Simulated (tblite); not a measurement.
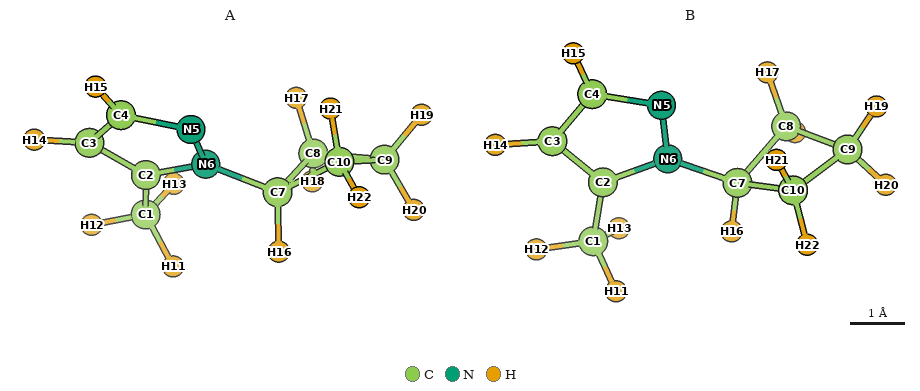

Two geometries of C8H12N2, drawn at one scale. One is the start of a relaxation, the other its converged end. Style: ball-and-stick. Shown from a free direction.

Method: GFN2-xTB geometry optimisation, gas phase in tblite. 

**Which one is relaxed?**

Structure B is the relaxed one. The energy falls by 0.299 eV in 174 geometry steps. H22 moves most after the best rigid fit: 1.12 Å. By element the largest moves are H 1.12 Å, N 0.77 Å, C 0.64 Å. Near-neighbour distances that change, for instance: N6–C7 1.475 → 1.432 Å, C2–N6 1.381 → 1.355 Å, C7–H16 1.110 → 1.090 Å, C7–C10 1.558 → 1.539 Å. Among the angles between lasting bonds that change: C7–C10–H21 115.8° → 110.4°, C2–N6–C7 123.9° → 128.5°, C7–C8–H17 115.3° → 110.8°. Groups turn about N6–C7 by about 55°.
